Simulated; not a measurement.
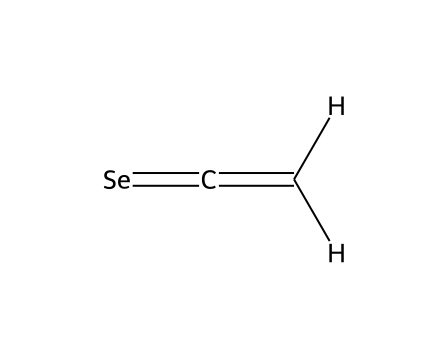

Structural formula above. The computed structure is the end point of a PBE0-D4/def2-TZVP optimisation. No frequency run is at hand to confirm it as a minimum.

What does the molecule look like in three dimensions?

Formula C2H2Se. SMILES: `C=C=[Se]`. All atoms lie on one plane. Coordination: 1 C trigonal planar; 1 C linear.

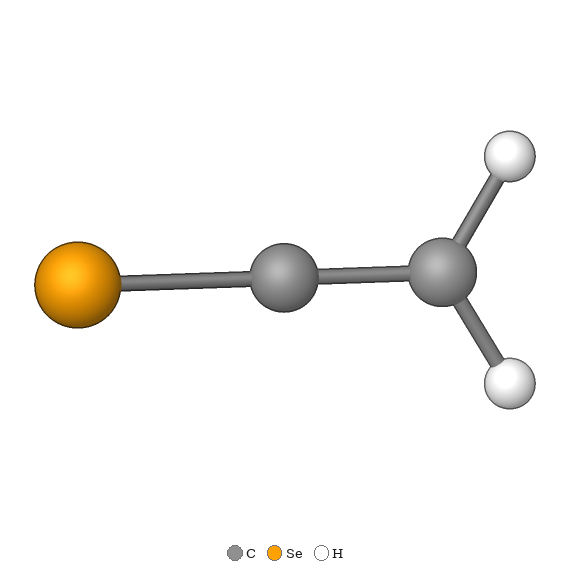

The PBE0-D4/def2-TZVP relaxation behind this (5 atoms in its input) took 9 s of wall time on 2 threads of Arm Neoverse V2. The host was shared, so the time is rough. The program was a development build.
